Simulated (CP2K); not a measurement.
**One shape, several levels: doublet [B3H3O3]+**

We compute a comparison of 4 runs (AM1, GFN2-xTB, PM3, PM6) of doublet [B3H3O3]+. 

Program for the calculation: CP2K 2026.2.

4 further runs of the same task are left out: 3 that didn't finish, 1 set aside as unsound or not needed.

### 1 Starting point

[B3H3O3]+ has 9 atoms, charge +1, and is taken as a doublet. As SMILES of the parent species, `B1OBOBO1`. The coordinates come from a PBE0-D4/def2-TZVP relaxation. This is one conformer, not always the lowest. That shape belongs to the parent species and isn't relaxed for this state.

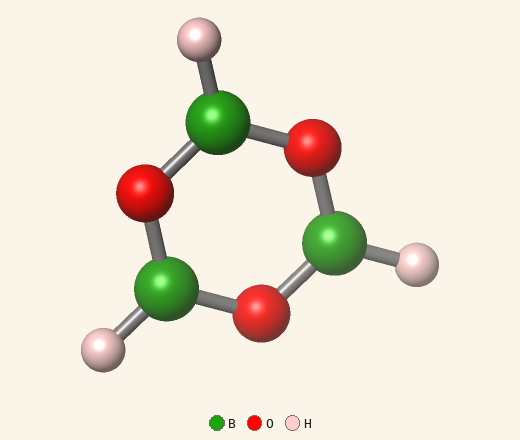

The structure, seen from a chosen angle (boron green, oxygen red, hydrogen pink).

### 2 The energy at AM1 (run 1)

The input, qs.inp:

```
&FORCE_EVAL
    METHOD QS
    &DFT
        CHARGE 1
        MULTIPLICITY 2
        LSD T
        &QS
            METHOD AM1
            EPS_DEFAULT 1.0E-10
            &SE
                &COULOMB
                    CUTOFF [angstrom] 50
                    RC_RANGE [angstrom] 0
                &END COULOMB
                &EXCHANGE
                    CUTOFF [angstrom] 50
                    RC_RANGE [angstrom] 0
                &END EXCHANGE
            &END SE
        &END QS
        &POISSON
            PERIODIC NONE
            POISSON_SOLVER ANALYTIC
        &END POISSON
        &SCF
            SCF_GUESS ATOMIC
            EPS_SCF 1.0E-07
            MAX_SCF 40
            &OT ON
                MINIMIZER CG
                PRECONDITIONER FULL_SINGLE_INVERSE
            &END OT
            &OUTER_SCF
                EPS_SCF 1.0E-07
                MAX_SCF 10
            &END OUTER_SCF
        &END SCF
        &PRINT
            &MOMENTS
                PERIODIC F
                REFERENCE COM
                MAX_MOMENT 1
            &END MOMENTS
            &MO_CUBES
                NLUMO 3
                NHOMO -1
                WRITE_CUBE F
            &END MO_CUBES
            &HIRSHFELD OFF
            &END HIRSHFELD
        &END PRINT
    &END DFT
    &SUBSYS
        &CELL
            ABC [angstrom] 19.7 20.2 18
            PERIODIC NONE
        &END CELL
        &COORD
            B     10.585650    10.323900     8.386550
            O      9.896850     9.154600     8.186450
            B      8.597150     9.035400     8.608950
            O      7.986650    10.092700     9.234450
            B      8.669250    11.265000     9.438150
            O      9.968650    11.377000     9.012850
            H     11.713350    10.424300     8.018650
            H      8.002150     8.019400     8.433750
            H      8.136750    12.180600     9.981350
        &END COORD
    &END SUBSYS
&END FORCE_EVAL

&GLOBAL
    PROJECT qs
    RUN_TYPE ENERGY
    PRINT_LEVEL MEDIUM
&END GLOBAL
```

Started as:

```console
$ OMP_NUM_THREADS=1 cp2k.psmp -i qs.inp -o qs.out
```

What it wrote:

```text
CP2K| version string:                                       CP2K version 2026.2
[...]
 GLOBAL| Method name                                                        CP2K
[...]
 GLOBAL| Run type                                                         ENERGY
[...]
                             - Atoms:                                          9
[...]
                             - Spherical basis functions:                     27
[...]
 Number of electrons:                                                         15
[...]
     1 OT CG       0.80E-01    0.0     0.18524147       -37.0125198770 -3.70E+01
[...]
     3 OT CG       0.29E+00    0.0     0.00000009       -44.3233806229 -1.89E-12
  *** SCF run converged in     3 steps ***
  Core-core repulsion energy [eV]:                           2371.72575300357312
  Core Hamiltonian energy [eV]:                             -1949.44425088207618
  Two-electron integral energy [eV]:                        -3256.76405214461693
  Electronic energy [eV]:                                   -3577.82627695438487
  Total energy [eV]:                                        -1206.10052395081152
  Atomic reference energy [eV]:                              1205.81939801668545
  Heat of formation [kcal/mol]:                                -6.48291856434070
[...]
 SE_DIPOLE| Moment [Debye]         -0.81698496      -0.08760311       0.26123571
 SE_DIPOLE| Derivative [a.u.]       0.00000000       0.00000000       0.00000000
 *** WARNING in qs_scf_post_se.F:140 :: Printing of MO cube files not ***
 *** implemented for Semi-Empirical method.                           ***
 ENERGY| Total FORCE_EVAL ( QS ) energy [hartree]            -44.323380622930515
[...]
```

Run time: 5.1 s. Hardware: 1 thread of Intel Xeon at 2.70GHz, shared host; peak memory 0.28 GiB.

### 3 A single-point energy at GFN2-xTB (run 2)

The input, calc.inp:

```
&GLOBAL
  PROJECT_NAME calc
  RUN_TYPE ENERGY
  PRINT_LEVEL MEDIUM
&END GLOBAL

&FORCE_EVAL
  METHOD Quickstep
  &DFT
    CHARGE 1
    MULTIPLICITY 2
    LSD T
    &QS
      METHOD XTB
      EPS_DEFAULT 1.0E-10
      &XTB
        GFN_TYPE TBLITE
        &TBLITE
          METHOD GFN2
        &END TBLITE
        CHECK_ATOMIC_CHARGES F
      &END XTB
    &END QS
    ! cluster boundary conditions
    &POISSON
      PERIODIC NONE
      POISSON_SOLVER ANALYTIC
    &END POISSON
    &SCF
      SCF_GUESS ATOMIC
      EPS_SCF 1.0E-06
      MAX_SCF 150
      ADDED_MOS 2
      &DIAGONALIZATION
        ALGORITHM STANDARD
      &END DIAGONALIZATION
      &MIXING
        METHOD DIRECT_P_MIXING
        ALPHA 0.4
      &END MIXING
      &SMEAR ON
        METHOD FERMI_DIRAC
        ELECTRONIC_TEMPERATURE [K] 300
        FIXED_MAGNETIC_MOMENT 1.0
      &END SMEAR
    &END SCF
    ! extra output
    &PRINT
      &MOMENTS
        PERIODIC F
        REFERENCE COM
        MAX_MOMENT 1
      &END MOMENTS
      &MO ON
        ENERGIES T
        OCCUPATION_NUMBERS T
        NDIGITS 6
        &EACH
          QS_SCF 0
        &END EACH
        ADD_LAST NUMERIC
      &END MO
      &HIRSHFELD OFF
      &END HIRSHFELD
    &END PRINT
  &END DFT
  &SUBSYS
    ! box in angstrom
    &CELL
      ABC [angstrom] 15.7 16.2 14
      PERIODIC NONE
    &END CELL
    &COORD
      B      1.301600     0.115800    -0.424700
      O      0.612800    -1.053500    -0.624800
      B     -0.686900    -1.172700    -0.202300
      O     -1.297400    -0.115400     0.423200
      B     -0.614800     1.056900     0.626900
      O      0.684600     1.168900     0.201600
      H      2.429300     0.216200    -0.792600
      H     -1.281900    -2.188700    -0.377500
      H     -1.147300     1.972500     1.170100
    &END COORD
    &TOPOLOGY
      &CENTER_COORDINATES
      &END CENTER_COORDINATES
    &END TOPOLOGY
  &END SUBSYS
&END FORCE_EVAL
```

Started as:

```console
$ OMP_NUM_THREADS=1 cp2k.psmp -i calc.inp > calc.out 2>&1
```

What it wrote:

```text
CP2K| version string:                                       CP2K version 2026.2
[...]
 GLOBAL| Method name                                                        CP2K
[...]
 GLOBAL| Run type                                                         ENERGY
[...]
                             - Atoms:                                          9
[...]
                             - Spherical basis functions:                     27
[...]
 Number of electrons:                                                         15
[...]
  *** SCF run converged in    26 steps ***
[...]
  Fermi energy:                                                -0.57645038229324
[...]
 TB_DIPOLE| Moment [Debye]          0.00064183       0.00023454      -0.00031963
 TB_DIPOLE| Derivative [a.u.]       0.00000000       0.00000000       0.00000000
[...]
 ENERGY| Total FORCE_EVAL ( QS ) energy [hartree]            -17.162590422560388
[...]
```

Wall time 1.4 s (1 thread of Intel Xeon at 2.70GHz, shared host); peak memory 0.28 GiB.

Run 3 isn't shown in full; the table further down has it.

### 4 A single-point energy at PM6 (run 4)

The input, mol.inp:

```
&GLOBAL
  PROJECT_NAME mol
  RUN_TYPE ENERGY
  PRINT_LEVEL MEDIUM
&END GLOBAL
&FORCE_EVAL
  METHOD QUICKSTEP
  &DFT
    CHARGE 1
    MULTIPLICITY 2
    UNRESTRICTED_KOHN_SHAM T
    &QS
      METHOD PM6
      EPS_DEFAULT 1.0E-10
      &SE
        &COULOMB
          CUTOFF [angstrom] 50
          RC_RANGE [angstrom] 0
        &END COULOMB
        &EXCHANGE
          CUTOFF [angstrom] 50
          RC_RANGE [angstrom] 0
        &END EXCHANGE
      &END SE
    &END QS
    &POISSON
      PERIODIC NONE
      POISSON_SOLVER ANALYTIC
    &END POISSON
    &SCF
      SCF_GUESS ATOMIC
      EPS_SCF 1.0E-06
      MAX_SCF 40
      &OT ON
        MINIMIZER CG
        PRECONDITIONER FULL_SINGLE_INVERSE
      &END OT
      &OUTER_SCF
        EPS_SCF 1.0E-06
        MAX_SCF 10
      &END OUTER_SCF
    &END SCF
    &PRINT
      &MOMENTS
        PERIODIC F
        REFERENCE COM
        MAX_MOMENT 1
      &END MOMENTS
      &MO_CUBES
        NLUMO 3
        NHOMO -1
        WRITE_CUBE F
      &END MO_CUBES
      &HIRSHFELD OFF
      &END HIRSHFELD
    &END PRINT
  &END DFT
  &SUBSYS
    &CELL
      ABC [angstrom] 11.7 12.2 10
      PERIODIC NONE
    &END CELL
    &COORD
      B      1.301600     0.115800    -0.424700
      O      0.612800    -1.053500    -0.624800
      B     -0.686900    -1.172700    -0.202300
      O     -1.297400    -0.115400     0.423200
      B     -0.614800     1.056900     0.626900
      O      0.684600     1.168900     0.201600
      H      2.429300     0.216200    -0.792600
      H     -1.281900    -2.188700    -0.377500
      H     -1.147300     1.972500     1.170100
    &END COORD
    &TOPOLOGY
      &CENTER_COORDINATES
      &END CENTER_COORDINATES
    &END TOPOLOGY
  &END SUBSYS
&END FORCE_EVAL
```

Started as:

```console
$ OMP_NUM_THREADS=1 cp2k.psmp mol.inp > mol.out
```

What it wrote:

```text
CP2K| version string:                                       CP2K version 2026.2
[...]
 GLOBAL| Method name                                                        CP2K
[...]
 GLOBAL| Run type                                                         ENERGY
[...]
                             - Atoms:                                          9
[...]
                             - Spherical basis functions:                     27
[...]
 Number of electrons:                                                         15
[...]
     1 OT CG       0.80E-01    0.1     0.16962280       -33.4178354016 -3.34E+01
[...]
     5 OT CG       0.48E+00    0.0     0.00000080       -39.5783304693 -2.74E-10
  *** SCF run converged in     5 steps ***
  Core-core repulsion energy [eV]:                           2194.83655800396900
  Core Hamiltonian energy [eV]:                             -1763.87709586466303
  Two-electron integral energy [eV]:                        -3015.88120988416267
  Electronic energy [eV]:                                   -3271.81770080674460
  Total energy [eV]:                                        -1076.98114280277537
  Atomic reference energy [eV]:                              1075.91234201668544
  Heat of formation [kcal/mol]:                               -24.64713360318730
[...]
 SE_DIPOLE| Moment [Debye]         -1.33542414      -0.12423102       0.43414433
 SE_DIPOLE| Derivative [a.u.]       0.00000000       0.00000000       0.00000000
 *** WARNING in qs_scf_post_se.F:140 :: Printing of MO cube files not ***
 *** implemented for Semi-Empirical method.                           ***
 ENERGY| Total FORCE_EVAL ( QS ) energy [hartree]            -39.578330469337310
[...]
```

Run time: 5.4 s. Hardware: 1 thread of Intel Xeon at 2.70GHz, shared host; peak memory 0.28 GiB.

### 5 All runs side by side

| run | level | SCF convergence threshold | iteration cap | energy (Eh) | heat of formation (kcal/mol) | wall time |
| --- | --- | --- | --- | --- | --- | --- |
| 1 | AM1 | 1e-07 | 40 | -44.323381 | -6.5 | 5.1 s |
| 2 | GFN2-xTB | 1e-06 | 150 | -17.162590 | – | 1.4 s |
| 3 | PM3 | 1e-07 | 40 | -40.300936 | -20.5 | 4.5 s |
| 4 | PM6 | 1e-06 | 40 | -39.578330 | -24.6 | 5.4 s |

### 6 What came out

| quantity | value |
| --- | --- |
| run 4: total energy | -39.57833 Eh |
| run 4: heat of formation | -24.6 kcal/mol |

What this shows: Force-field and semi-empirical energies have zeros of their own, so their totals don't compare. All runs together took 16 s, the longest 5.4 s.
